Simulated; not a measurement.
Run report: BH$_{4}$SBr, molecular dynamics (part 1 of 5)

System: BH$_{4}$SBr.
Method: RKS CAM-B3LYP/def2-SVP.

It belongs to a series of runs on one base structure; here: dynamics from the highest image of the converged band. Figures and captions count atoms from 1; the log counts them from 0 in places.

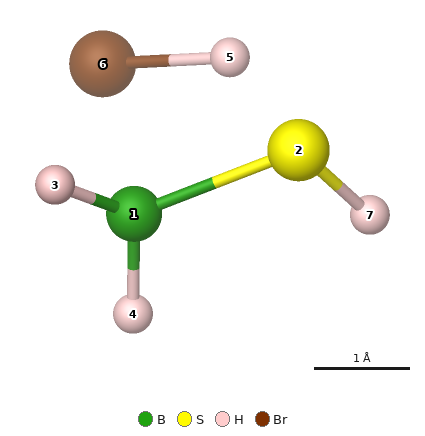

Figure 1. The input geometry (ball-and-stick view, seen at a tilt; atoms are numbered from 1 in the order of the input). Bond lengths as drawn: Br–H 1.64 Å, B–H 1.20 Å, B–S 1.93 Å and H–S 1.35 Å.

### Input file
```yaml
crystal:
  periodic: [false, false, false]
  atoms:
    - { symbol: B, position_ang: [-0.598685, -0.32794, -0.391347] }
    - { symbol: S, position_ang: [1.273746, 0.05362, -0.625823] }
    - { symbol: H, position_ang: [-0.81973, -1.494895, -0.548377] }
    - { symbol: H, position_ang: [-1.360314, 0.527041, -0.742455] }
    - { symbol: H, position_ang: [0.84166, -0.008029, 1.049817] }
    - { symbol: Br, position_ang: [-0.539194, -0.151069, 1.917281] }
    - { symbol: H, position_ang: [1.202517, 1.401272, -0.659095] }
basis:
  gaussian: { orbitals: def2-SVP }
hamiltonian:
  xc: cam_b3lyp
md:
  timestep: 0.5
  n_steps: 200
  ensemble: nve
  temperature: 100.0
  initial_velocities: maxwell_boltzmann
  seed: 2429
```

Hardware: 2 threads of Arm Neoverse V2, 24 GiB of memory available, shared host.

Launched with:
```bash
dft run input.yaml --threads 2 --pin off --max-ram 3072MiB --backend cpu --events-out ev --progress --plain --runs-dir out
```

### Output
```
Engine: dft, aarch64-unknown-linux-gnu
Functional definition: CAM-B3LYP
  parameter alpha = 0.19
  parameter beta = 0.46
  parameter omega = 0.33/bohr
  parameter ac = 0.81
  exchange = (1 - alpha - beta)*b88_x + beta*b88_x_sr(omega) + alpha*exact_x + beta*exact_x_lr(omega)
  correlation = (1 - ac)*vwn5_c + ac*lyp_c
888 factors; integrals over basis functions are off by at most 3.6e-4 eV
272 factors; integrals over basis functions are off by at most 9.9e-7 eV
mean field evaluation 1: about -81612.7890 eV, gradient 1.3e1 eV
mean field evaluation 2: about -81613.2439 eV, gradient 7.7e0 eV
mean field evaluation 4: about -81613.4281 eV, gradient 5.3e-1 eV
mean field evaluation 8: about -81613.4448 eV, gradient 2.7e-2 eV
mean field evaluation 16: about -81613.4448 eV, gradient 5.2e-5 eV
mean field -81613.44483568 eV, -2999.2387781315 hartree, gradient 5.2e-5 eV, S^2 0.000000; 0 other end points of the search recorded, 0 dependent functions left out
the calculation of the forces begins
reference -81613.44494431 eV, -2999.2387821237 hartree; 30, 30 occupied and 54, 54 virtual orbitals, 888 factors
md step     0: t =     0.00 fs  T =   100.0 K  F+E_penalty+E_count = -81613.44483568 eV  E_kin = 0.064630 eV  conserved = -81613.38020568 eV  (26 SCF iters)
these checks for a lower state are left out or cut short: starts, cluster_reference, orbital_swaps, neighbouring_geometries, increment
888 factors; integrals over basis functions are off by at most 3.6e-4 eV
272 factors; integrals over basis functions are off by at most 1.0e-6 eV
mean field -81613.44380797 eV, -2999.2387403639 hartree, gradient 1.3e-5 eV, S^2 0.000000; 0 other end points of the search recorded, 0 dependent functions left out
the calculation of the forces begins
reference -81613.44391658 eV, -2999.2387443552 hartree; 30, 30 occupied and 54, 54 virtual orbitals, 888 factors
md step     1: t =     0.50 fs  T =    98.4 K  F+E_penalty+E_count = -81613.44380797 eV  E_kin = 0.063619 eV  conserved = -81613.38018871 eV  (31 SCF iters)
[... from here on the SCF iterations and repeated set-up lines of each step are left out, up to the last step ...]
md step     2: t =     1.00 fs  T =    94.1 K  F+E_penalty+E_count = -81613.44097561 eV  E_kin = 0.060826 eV  conserved = -81613.38014941 eV  (31 SCF iters)
md step     3: t =     1.50 fs  T =    88.0 K  F+E_penalty+E_count = -81613.43694701 eV  E_kin = 0.056849 eV  conserved = -81613.38009796 eV  (31 SCF iters)
md step     4: t =     2.00 fs  T =    81.2 K  F+E_penalty+E_count = -81613.43252708 eV  E_kin = 0.052481 eV  conserved = -81613.38004585 eV  (25 SCF iters)
md step     5: t =     2.50 fs  T =    75.1 K  F+E_penalty+E_count = -81613.42853629 eV  E_kin = 0.048533 eV  conserved = -81613.38000345 eV  (25 SCF iters)
md step     6: t =     3.00 fs  T =    70.7 K  F+E_penalty+E_count = -81613.42564476 eV  E_kin = 0.045666 eV  conserved = -81613.37997834 eV  (25 SCF iters)
md step     7: t =     3.50 fs  T =    68.5 K  F+E_penalty+E_count = -81613.42425063 eV  E_kin = 0.044276 eV  conserved = -81613.37997485 eV  (25 SCF iters)
md step     8: t =     4.00 fs  T =    68.7 K  F+E_penalty+E_count = -81613.42441657 eV  E_kin = 0.044425 eV  conserved = -81613.37999147 eV  (25 SCF iters)
md step     9: t =     4.50 fs  T =    71.0 K  F+E_penalty+E_count = -81613.42588028 eV  E_kin = 0.045856 eV  conserved = -81613.38002411 eV  (25 SCF iters)
md step    10: t =     5.00 fs  T =    74.4 K  F+E_penalty+E_count = -81613.42812754 eV  E_kin = 0.048063 eV  conserved = -81613.38006475 eV  (25 SCF iters)
md step    11: t =     5.50 fs  T =    78.0 K  F+E_penalty+E_count = -81613.43052489 eV  E_kin = 0.050423 eV  conserved = -81613.38010220 eV  (31 SCF iters)
md step    12: t =     6.00 fs  T =    81.0 K  F+E_penalty+E_count = -81613.43249273 eV  E_kin = 0.052367 eV  conserved = -81613.38012567 eV  (31 SCF iters)
md step    13: t =     6.50 fs  T =    82.9 K  F+E_penalty+E_count = -81613.43368169 eV  E_kin = 0.053556 eV  conserved = -81613.38012541 eV  (30 SCF iters)
md step    14: t =     7.00 fs  T =    83.6 K  F+E_penalty+E_count = -81613.43411758 eV  E_kin = 0.054020 eV  conserved = -81613.38009764 eV  (30 SCF iters)
md step    15: t =     7.50 fs  T =    83.9 K  F+E_penalty+E_count = -81613.43426259 eV  E_kin = 0.054218 eV  conserved = -81613.38004501 eV  (30 SCF iters)
md step    16: t =     8.00 fs  T =    85.1 K  F+E_penalty+E_count = -81613.43496556 eV  E_kin = 0.054987 eV  conserved = -81613.37997844 eV  (30 SCF iters)
md step    17: t =     8.50 fs  T =    88.8 K  F+E_penalty+E_count = -81613.43729078 eV  E_kin = 0.057376 eV  conserved = -81613.37991456 eV  (30 SCF iters)
md step    18: t =     9.00 fs  T =    96.5 K  F+E_penalty+E_count = -81613.44226194 eV  E_kin = 0.062391 eV  conserved = -81613.37987073 eV  (27 SCF iters)
md step    19: t =     9.50 fs  T =   109.4 K  F+E_penalty+E_count = -81613.45059372 eV  E_kin = 0.070734 eV  conserved = -81613.37985938 eV  (30 SCF iters)
md step    20: t =    10.00 fs  T =   127.8 K  F+E_penalty+E_count = -81613.46249747 eV  E_kin = 0.082612 eV  conserved = -81613.37988563 eV  (30 SCF iters)
md step    21: t =    10.50 fs  T =   151.1 K  F+E_penalty+E_count = -81613.47761848 eV  E_kin = 0.097675 eV  conserved = -81613.37994322 eV  (30 SCF iters)
md step    22: t =    11.00 fs  T =   178.1 K  F+E_penalty+E_count = -81613.49512845 eV  E_kin = 0.115108 eV  conserved = -81613.38002019 eV  (29 SCF iters)
md step    23: t =    11.50 fs  T =   207.1 K  F+E_penalty+E_count = -81613.51391999 eV  E_kin = 0.133818 eV  conserved = -81613.38010220 eV  (30 SCF iters)
md step    24: t =    12.00 fs  T =   236.2 K  F+E_penalty+E_count = -81613.53283626 eV  E_kin = 0.152659 eV  conserved = -81613.38017684 eV  (30 SCF iters)
md step    25: t =    12.50 fs  T =   264.0 K  F+E_penalty+E_count = -81613.55087015 eV  E_kin = 0.170633 eV  conserved = -81613.38023690 eV  (30 SCF iters)
md step    26: t =    13.00 fs  T =   289.4 K  F+E_penalty+E_count = -81613.56729793 eV  E_kin = 0.187021 eV  conserved = -81613.38027652 eV  (30 SCF iters)
md step    27: t =    13.50 fs  T =   311.7 K  F+E_penalty+E_count = -81613.58177112 eV  E_kin = 0.201481 eV  conserved = -81613.38028964 eV  (30 SCF iters)
md step    28: t =    14.00 fs  T =   331.3 K  F+E_penalty+E_count = -81613.59440135 eV  E_kin = 0.214133 eV  conserved = -81613.38026800 eV  (30 SCF iters)
md step    29: t =    14.50 fs  T =   349.2 K  F+E_penalty+E_count = -81613.60586476 eV  E_kin = 0.225662 eV  conserved = -81613.38020253 eV  (30 SCF iters)
md step    30: t =    15.00 fs  T =   367.3 K  F+E_penalty+E_count = -81613.61749761 eV  E_kin = 0.237406 eV  conserved = -81613.38009138 eV  (29 SCF iters)
md step    31: t =    15.50 fs  T =   388.9 K  F+E_penalty+E_count = -81613.63127539 eV  E_kin = 0.251325 eV  conserved = -81613.37995014 eV  (31 SCF iters)
md step    32: t =    16.00 fs  T =   417.3 K  F+E_penalty+E_count = -81613.64953307 eV  E_kin = 0.269715 eV  conserved = -81613.37981809 eV  (31 SCF iters)
md step    33: t =    16.50 fs  T =   455.8 K  F+E_penalty+E_count = -81613.67435085 eV  E_kin = 0.294599 eV  conserved = -81613.37975146 eV  (31 SCF iters)
md step    34: t =    17.00 fs  T =   505.8 K  F+E_penalty+E_count = -81613.70672360 eV  E_kin = 0.326923 eV  conserved = -81613.37980030 eV  (31 SCF iters)
md step    35: t =    17.50 fs  T =   566.1 K  F+E_penalty+E_count = -81613.74585695 eV  E_kin = 0.365878 eV  conserved = -81613.37997864 eV  (31 SCF iters)
md step    36: t =    18.00 fs  T =   632.5 K  F+E_penalty+E_count = -81613.78900330 eV  E_kin = 0.408753 eV  conserved = -81613.38025054 eV  (27 SCF iters)
md step    37: t =    18.50 fs  T =   698.6 K  F+E_penalty+E_count = -81613.83203413 eV  E_kin = 0.451492 eV  conserved = -81613.38054164 eV  (31 SCF iters)
md step    38: t =    19.00 fs  T =   757.8 K  F+E_penalty+E_count = -81613.87056855 eV  E_kin = 0.489797 eV  conserved = -81613.38077108 eV  (30 SCF iters)
md step    39: t =    19.50 fs  T =   805.1 K  F+E_penalty+E_count = -81613.90119154 eV  E_kin = 0.520307 eV  conserved = -81613.38088418 eV  (29 SCF iters)
md step    40: t =    20.00 fs  T =   837.7 K  F+E_penalty+E_count = -81613.92228935 eV  E_kin = 0.541423 eV  conserved = -81613.38086628 eV  (30 SCF iters)
md step    41: t =    20.50 fs  T =   856.5 K  F+E_penalty+E_count = -81613.93427236 eV  E_kin = 0.553531 eV  conserved = -81613.38074096 eV  (29 SCF iters)
md step    42: t =    21.00 fs  T =   864.4 K  F+E_penalty+E_count = -81613.93922640 eV  E_kin = 0.558673 eV  conserved = -81613.38055344 eV  (30 SCF iters)
md step    43: t =    21.50 fs  T =   866.3 K  F+E_penalty+E_count = -81613.94022261 eV  E_kin = 0.559870 eV  conserved = -81613.38035257 eV  (30 SCF iters)
md step    44: t =    22.00 fs  T =   867.0 K  F+E_penalty+E_count = -81613.94055151 eV  E_kin = 0.560373 eV  conserved = -81613.38017900 eV  (29 SCF iters)
md step    45: t =    22.50 fs  T =   871.1 K  F+E_penalty+E_count = -81613.94308204 eV  E_kin = 0.563024 eV  conserved = -81613.38005808 eV  (30 SCF iters)
md step    46: t =    23.00 fs  T =   881.7 K  F+E_penalty+E_count = -81613.94985387 eV  E_kin = 0.569855 eV  conserved = -81613.37999899 eV  (30 SCF iters)
md step    47: t =    23.50 fs  T =   900.4 K  F+E_penalty+E_count = -81613.96190977 eV  E_kin = 0.581909 eV  conserved = -81613.38000046 eV  (30 SCF iters)
md step    48: t =    24.00 fs  T =   927.2 K  F+E_penalty+E_count = -81613.97930018 eV  E_kin = 0.599244 eV  conserved = -81613.38005580 eV  (29 SCF iters)
md step    49: t =    24.50 fs  T =   960.9 K  F+E_penalty+E_count = -81614.00117800 eV  E_kin = 0.621020 eV  conserved = -81613.38015763 eV  (29 SCF iters)
md step    50: t =    25.00 fs  T =   999.0 K  F+E_penalty+E_count = -81614.02591958 eV  E_kin = 0.645622 eV  conserved = -81613.38029773 eV  (29 SCF iters)
md step    51: t =    25.50 fs  T =  1037.9 K  F+E_penalty+E_count = -81614.05126301 eV  E_kin = 0.670798 eV  conserved = -81613.38046472 eV  (29 SCF iters)
md step    52: t =    26.00 fs  T =  1073.6 K  F+E_penalty+E_count = -81614.07450193 eV  E_kin = 0.693863 eV  conserved = -81613.38063930 eV  (29 SCF iters)
md step    53: t =    26.50 fs  T =  1101.7 K  F+E_penalty+E_count = -81614.09280430 eV  E_kin = 0.712014 eV  conserved = -81613.38078995 eV  (30 SCF iters)
md step    54: t =    27.00 fs  T =  1118.4 K  F+E_penalty+E_count = -81614.10371093 eV  E_kin = 0.722836 eV  conserved = -81613.38087459 eV  (29 SCF iters)
md step    55: t =    27.50 fs  T =  1121.7 K  F+E_penalty+E_count = -81614.10578907 eV  E_kin = 0.724940 eV  conserved = -81613.38084917 eV  (27 SCF iters)
md step    56: t =    28.00 fs  T =  1111.9 K  F+E_penalty+E_count = -81614.09928698 eV  E_kin = 0.718596 eV  conserved = -81613.38069090 eV  (29 SCF iters)
md step    57: t =    28.50 fs  T =  1092.4 K  F+E_penalty+E_count = -81614.08646197 eV  E_kin = 0.706040 eV  conserved = -81613.38042154 eV  (29 SCF iters)
md step    58: t =    29.00 fs  T =  1069.3 K  F+E_penalty+E_count = -81614.07122382 eV  E_kin = 0.691103 eV  conserved = -81613.38012102 eV  (29 SCF iters)
md step    59: t =    29.50 fs  T =  1049.1 K  F+E_penalty+E_count = -81614.05793770 eV  E_kin = 0.678033 eV  conserved = -81613.37990467 eV  (29 SCF iters)
md step    60: t =    30.00 fs  T =  1036.5 K  F+E_penalty+E_count = -81614.04972986 eV  E_kin = 0.669862 eV  conserved = -81613.37986758 eV  (29 SCF iters)
md step    61: t =    30.50 fs  T =  1032.1 K  F+E_penalty+E_count = -81614.04710388 eV  E_kin = 0.667076 eV  conserved = -81613.38002806 eV  (29 SCF iters)
md step    62: t =    31.00 fs  T =  1032.6 K  F+E_penalty+E_count = -81614.04767729 eV  E_kin = 0.667364 eV  conserved = -81613.38031315 eV  (29 SCF iters)
md step    63: t =    31.50 fs  T =  1031.5 K  F+E_penalty+E_count = -81614.04724041 eV  E_kin = 0.666639 eV  conserved = -81613.38060138 eV  (30 SCF iters)
md step    64: t =    32.00 fs  T =  1022.4 K  F+E_penalty+E_count = -81614.04154246 eV  E_kin = 0.660757 eV  conserved = -81613.38078579 eV  (31 SCF iters)
md step    65: t =    32.50 fs  T =  1001.2 K  F+E_penalty+E_count = -81614.02787703 eV  E_kin = 0.647058 eV  conserved = -81613.38081931 eV  (31 SCF iters)
md step    66: t =    33.00 fs  T =   967.2 K  F+E_penalty+E_count = -81614.00581217 eV  E_kin = 0.625095 eV  conserved = -81613.38071758 eV  (30 SCF iters)
md step    67: t =    33.50 fs  T =   922.9 K  F+E_penalty+E_count = -81613.97699214 eV  E_kin = 0.596453 eV  conserved = -81613.38053898 eV  (31 SCF iters)
md step    68: t =    34.00 fs  T =   872.6 K  F+E_penalty+E_count = -81613.94432132 eV  E_kin = 0.563985 eV  conserved = -81613.38033656 eV  (31 SCF iters)
md step    69: t =    34.50 fs  T =   821.4 K  F+E_penalty+E_count = -81613.91104394 eV  E_kin = 0.530880 eV  conserved = -81613.38016371 eV  (30 SCF iters)
md step    70: t =    35.00 fs  T =   773.5 K  F+E_penalty+E_count = -81613.87996054 eV  E_kin = 0.499913 eV  conserved = -81613.38004721 eV  (30 SCF iters)
md step    71: t =    35.50 fs  T =   731.9 K  F+E_penalty+E_count = -81613.85299138 eV  E_kin = 0.472997 eV  conserved = -81613.37999443 eV  (31 SCF iters)
md step    72: t =    36.00 fs  T =   697.9 K  F+E_penalty+E_count = -81613.83103785 eV  E_kin = 0.451037 eV  conserved = -81613.38000041 eV  (30 SCF iters)
md step    73: t =    36.50 fs  T =   671.5 K  F+E_penalty+E_count = -81613.81404179 eV  E_kin = 0.433986 eV  conserved = -81613.38005570 eV  (31 SCF iters)
md step    74: t =    37.00 fs  T =   651.4 K  F+E_penalty+E_count = -81613.80112744 eV  E_kin = 0.420975 eV  conserved = -81613.38015199 eV  (27 SCF iters)
md step    75: t =    37.50 fs  T =   635.1 K  F+E_penalty+E_count = -81613.79075190 eV  E_kin = 0.410471 eV  conserved = -81613.38028063 eV  (31 SCF iters)
md step    76: t =    38.00 fs  T =   619.6 K  F+E_penalty+E_count = -81613.78086526 eV  E_kin = 0.400436 eV  conserved = -81613.38042972 eV  (30 SCF iters)
md step    77: t =    38.50 fs  T =   601.2 K  F+E_penalty+E_count = -81613.76913248 eV  E_kin = 0.388554 eV  conserved = -81613.38057800 eV  (31 SCF iters)
md step    78: t =    39.00 fs  T =   576.5 K  F+E_penalty+E_count = -81613.75329935 eV  E_kin = 0.372609 eV  conserved = -81613.38069071 eV  (30 SCF iters)
md step    79: t =    39.50 fs  T =   543.1 K  F+E_penalty+E_count = -81613.73175378 eV  E_kin = 0.351032 eV  conserved = -81613.38072201 eV  (30 SCF iters)
md step    80: t =    40.00 fs  T =   500.7 K  F+E_penalty+E_count = -81613.70422962 eV  E_kin = 0.323601 eV  conserved = -81613.38062906 eV  (30 SCF iters)
md step    81: t =    40.50 fs  T =   451.8 K  F+E_penalty+E_count = -81613.67242770 eV  E_kin = 0.292030 eV  conserved = -81613.38039727 eV  (30 SCF iters)
md step    82: t =    41.00 fs  T =   402.4 K  F+E_penalty+E_count = -81613.64016647 eV  E_kin = 0.260098 eV  conserved = -81613.38006856 eV  (30 SCF iters)
md step    83: t =    41.50 fs  T =   360.4 K  F+E_penalty+E_count = -81613.61267570 eV  E_kin = 0.232930 eV  conserved = -81613.37974601 eV  (30 SCF iters)
md step    84: t =    42.00 fs  T =   333.3 K  F+E_penalty+E_count = -81613.59499376 eV  E_kin = 0.215436 eV  conserved = -81613.37955771 eV  (30 SCF iters)
md step    85: t =    42.50 fs  T =   325.6 K  F+E_penalty+E_count = -81613.59003430 eV  E_kin = 0.210446 eV  conserved = -81613.37958821 eV  (28 SCF iters)
md step    86: t =    43.00 fs  T =   336.5 K  F+E_penalty+E_count = -81613.59732691 eV  E_kin = 0.217508 eV  conserved = -81613.37981923 eV  (27 SCF iters)
md step    87: t =    43.50 fs  T =   360.7 K  F+E_penalty+E_count = -81613.61324486 eV  E_kin = 0.233093 eV  conserved = -81613.38015234 eV  (40 SCF iters)
md step    88: t =    44.00 fs  T =   390.1 K  F+E_penalty+E_count = -81613.63257654 eV  E_kin = 0.252131 eV  conserved = -81613.38044570 eV  (41 SCF iters)
md step    89: t =    44.50 fs  T =   417.8 K  F+E_penalty+E_count = -81613.65062116 eV  E_kin = 0.270019 eV  conserved = -81613.38060265 eV  (42 SCF iters)
md step    90: t =    45.00 fs  T =   439.6 K  F+E_penalty+E_count = -81613.66469617 eV  E_kin = 0.284096 eV  conserved = -81613.38059976 eV  (41 SCF iters)
md step    91: t =    45.50 fs  T =   455.0 K  F+E_penalty+E_count = -81613.67456276 eV  E_kin = 0.294087 eV  conserved = -81613.38047593 eV  (31 SCF iters)
md step    92: t =    46.00 fs  T =   466.7 K  F+E_penalty+E_count = -81613.68190076 eV  E_kin = 0.301604 eV  conserved = -81613.38029702 eV  (41 SCF iters)
md step    93: t =    46.50 fs  T =   478.4 K  F+E_penalty+E_count = -81613.68933209 eV  E_kin = 0.309208 eV  conserved = -81613.38012396 eV  (40 SCF iters)
md step    94: t =    47.00 fs  T =   494.3 K  F+E_penalty+E_count = -81613.69947824 eV  E_kin = 0.319482 eV  conserved = -81613.37999592 eV  (41 SCF iters)
md step    95: t =    47.50 fs  T =   517.4 K  F+E_penalty+E_count = -81613.71432565 eV  E_kin = 0.334397 eV  conserved = -81613.37992851 eV  (29 SCF iters)
md step    96: t =    48.00 fs  T =   549.3 K  F+E_penalty+E_count = -81613.73494484 eV  E_kin = 0.355024 eV  conserved = -81613.37992131 eV  (29 SCF iters)
md step    97: t =    48.50 fs  T =   590.3 K  F+E_penalty+E_count = -81613.76146402 eV  E_kin = 0.381497 eV  conserved = -81613.37996663 eV  (30 SCF iters)
md step    98: t =    49.00 fs  T =   639.2 K  F+E_penalty+E_count = -81613.79316410 eV  E_kin = 0.413106 eV  conserved = -81613.38005760 eV  (40 SCF iters)
md step    99: t =    49.50 fs  T =   693.8 K  F+E_penalty+E_count = -81613.82859137 eV  E_kin = 0.448404 eV  conserved = -81613.38018785 eV  (31 SCF iters)
md step   100: t =    50.00 fs  T =   750.9 K  F+E_penalty+E_count = -81613.86566900 eV  E_kin = 0.485319 eV  conserved = -81613.38034968 eV  (31 SCF iters)
md step   101: t =    50.50 fs  T =   806.6 K  F+E_penalty+E_count = -81613.90184343 eV  E_kin = 0.521315 eV  conserved = -81613.38052809 eV  (32 SCF iters)
md step   102: t =    51.00 fs  T =   856.6 K  F+E_penalty+E_count = -81613.93434678 eV  E_kin = 0.553650 eV  conserved = -81613.38069634 eV  (32 SCF iters)
md step   103: t =    51.50 fs  T =   897.2 K  F+E_penalty+E_count = -81613.96064178 eV  E_kin = 0.579829 eV  conserved = -81613.38081319 eV  (32 SCF iters)
md step   104: t =    52.00 fs  T =   925.6 K  F+E_penalty+E_count = -81613.97905733 eV  E_kin = 0.598224 eV  conserved = -81613.38083303 eV  (31 SCF iters)
md step   105: t =    52.50 fs  T =   941.9 K  F+E_penalty+E_count = -81613.98947369 eV  E_kin = 0.608751 eV  conserved = -81613.38072317 eV  (31 SCF iters)
md step   106: t =    53.00 fs  T =   948.9 K  F+E_penalty+E_count = -81613.99376605 eV  E_kin = 0.613274 eV  conserved = -81613.38049209 eV  (31 SCF iters)
md step   107: t =    53.50 fs  T =   952.2 K  F+E_penalty+E_count = -81613.99561142 eV  E_kin = 0.615405 eV  conserved = -81613.38020677 eV  (31 SCF iters)
md step   108: t =    54.00 fs  T =   958.4 K  F+E_penalty+E_count = -81613.99942514 eV  E_kin = 0.619446 eV  conserved = -81613.37997946 eV  (32 SCF iters)
md step   109: t =    54.50 fs  T =   972.8 K  F+E_penalty+E_count = -81614.00865403 eV  E_kin = 0.628738 eV  conserved = -81613.37991651 eV  (31 SCF iters)
md step   110: t =    55.00 fs  T =   996.7 K  F+E_penalty+E_count = -81614.02419663 eV  E_kin = 0.644141 eV  conserved = -81613.38005601 eV  (28 SCF iters)
md step   111: t =    55.50 fs  T =  1026.6 K  F+E_penalty+E_count = -81614.04386058 eV  E_kin = 0.663521 eV  conserved = -81613.38033936 eV  (32 SCF iters)
```

The CAM-B3LYP/def2-SVP dynamics run behind this (7 atoms in its input) took 5.6 min of wall time on 2 threads of Arm Neoverse V2. The machine was shared, and the program was a development build.
